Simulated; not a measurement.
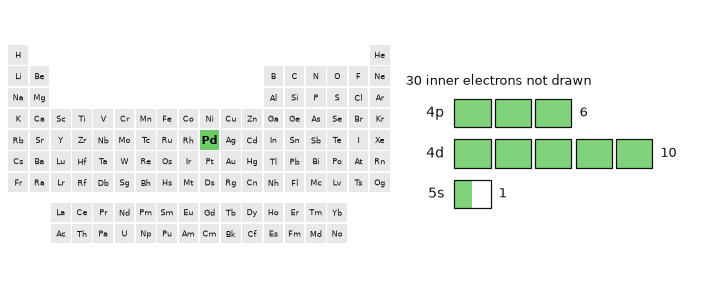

Left, the place of palladium in the periodic table; right, the outer shells as the input fills them: a box for each of the 2l + 1 orbitals, shaded by the share of the shell that is filled, with the electron count at the right.

**Pd⁻: atomic calculation**

Pd⁻, configuration [Kr] 4d10 5s1. Level asked for: scalar-relativistic Kohn-Sham, PBE, spin-unpolarised, spherical densities, point nucleus (a radial solver).

### The input
```
Z 46
configuration [Kr] 4d10 5s1
relativity scalar-relativistic
functional pbe,pbe
spin unpolarised
nucleus point
c 137.035999084
```

Energies in input and log are in hartree, lengths in bohr.

Hardware: 1 CPU thread, shared host.

### Output
```
1s      1   2.0000        -887.98209122
2s      1   2.0000        -129.54909218
2p      1   6.0000        -116.13311443
3s      1   2.0000         -23.26188388
3p      1   6.0000         -18.85216381
3d      1  10.0000         -11.84939417
4s      1   2.0000          -3.01913327
4p      1   6.0000          -1.76256014
4d      1  10.0000          -0.02215139
5s      1   1.0000          -0.00052431
Etot -5045.903879474512
Ekin 5235.915727737716
Encl -12211.387367678271
Eh 2073.7859307227577
Exc -144.2181702567137
err 0.23518558721950963
it 170
```

### Outcome

```tsv
quantity	value
outcome	not converged
total energy	−5045.9039 hartree
kinetic energy	5235.9157 hartree
electron–nucleus energy	−12211.3874 hartree
Hartree energy	2073.7859 hartree
exchange–correlation energy	−144.218170 hartree
SCF iterations	170
wall time	1.2 s
```

### What went wrong

The run did not meet its convergence test in 170 iterations, so its last values are not results.
